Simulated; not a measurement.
CH5NSSi (SMILES N=C[SiH2]S)

```xyz
9

N     1.7212   -0.2696   -0.8225
C     0.8096   -0.9199   -0.1729
Si   -0.8973   -0.2505    0.2262
S    -0.8994    1.8739   -0.1260
H     1.3968    0.6658   -1.1086
H     1.0250   -1.9386    0.1862
H    -1.9454   -0.8663   -0.6271
H    -1.2420   -0.4692    1.6544
H     0.0315    2.1744    0.7904
```

Not at a stationary point (largest force 1.4 eV/Å).

The calculation used SCF B3LYP, Gaussian basis.

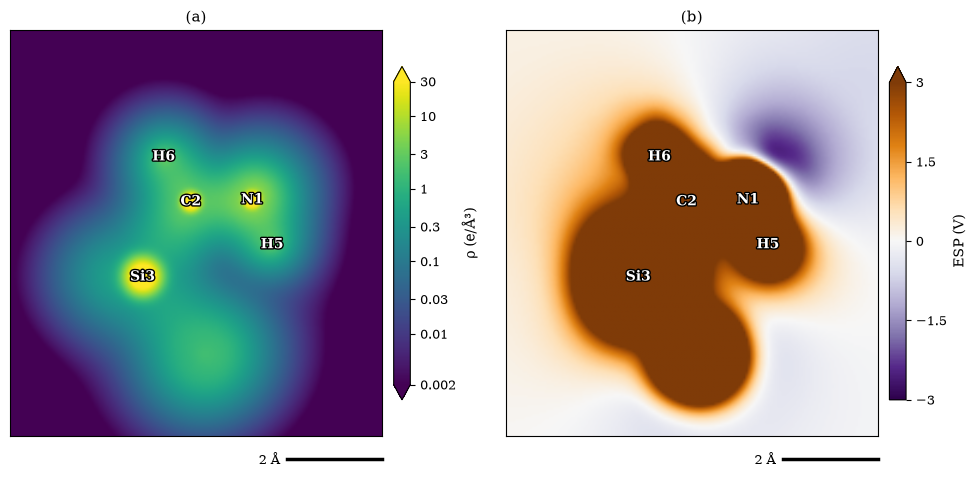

Figure 1. (a) total electron density; (b) molecular electrostatic potential on the plane of atoms C2, N1 and H5.

Q: What do the fields say about this system?

A:
- The plane passes through N, C, Si and H nuclei.
- C–N (1.29 Å): ρ at the midpoint is about 2.7 e/Å³.
- C–Si (1.88 Å): ρ at the midpoint is about 0.99 e/Å³.
- N–H (1.03 Å): ρ at the midpoint is about 2.9 e/Å³.
- C–H (1.10 Å): ρ is about 2 e/Å³ halfway.
- In this plane, outside the dense part of the molecule, the potential is most negative (−2.5 V) near N1.

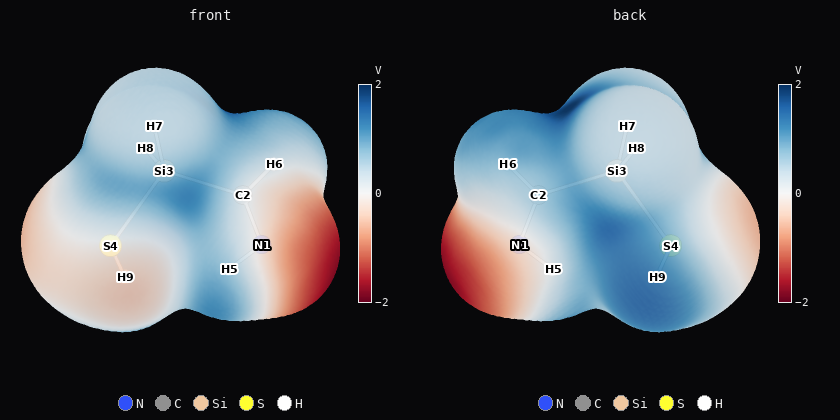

Figure 2. The molecular electrostatic potential painted on the density surface at 0.002 e/bohr³, seen from the front and from behind; the colour scale runs from red (negative) to blue (positive).

Q: Which sites attract a positive test charge, and which a negative one?

A: A positive charge is drawn to the negative regions and a negative charge to the positive ones. The most negative region (about −1.8 V, or −42 kcal/mol for a unit charge) lies over N1, the most positive (about +1.9 V, or +44 kcal/mol for a unit charge) over Si3. N1 is a likely acceptor of a hydrogen bond.

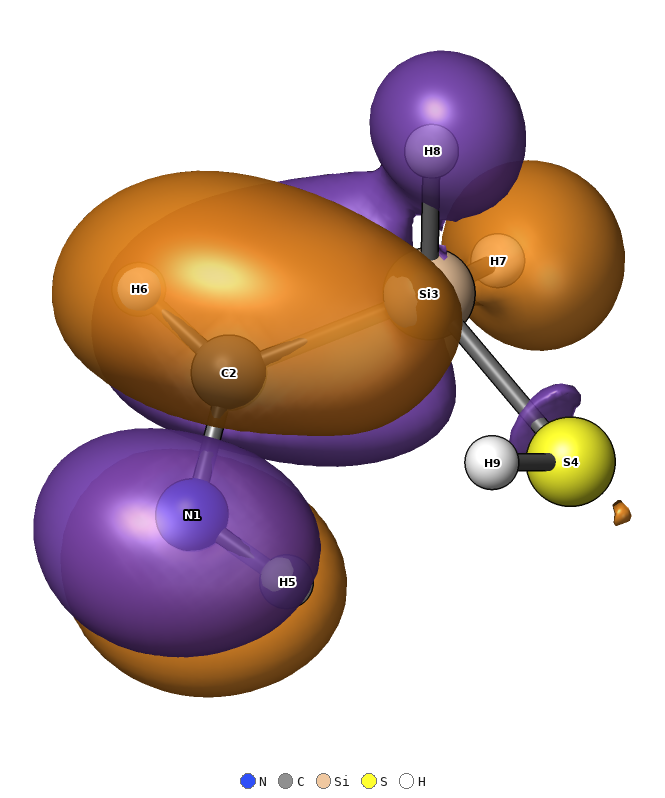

Figure 3. The LUMO at ±0.06 Å⁻³ᐟ² (orange and purple are the two phases), seen at an oblique angle.

Q: What is the character of this orbital?

A: It lies mainly on N1 (about 35 %), C2 (about 35 %) and Si3 (about 15 %); π-antibonding (π*) across N1–C2. Its energy is −1.68 eV.

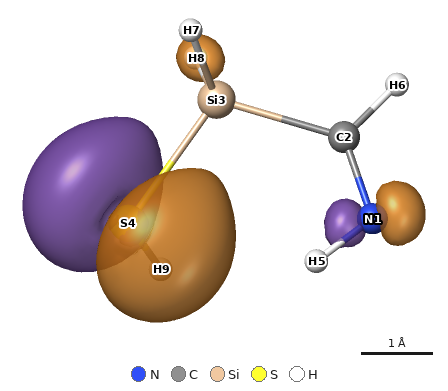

Figure 4. The HOMO−1 at ±0.15 Å⁻³ᐟ² (orange and purple are the two phases), seen at a tilt.

Q: What is the character of this orbital?

A: Its weight (Hirshfeld) is mainly on S4 (about 80 %); largely a lone pair of S4. Its energy is −7.61 eV.

The run behind this (9 atoms in its input) took 9.4 s of wall time on one thread of Arm Neoverse V1. The host was shared, so the time is rough. The program was a development build.
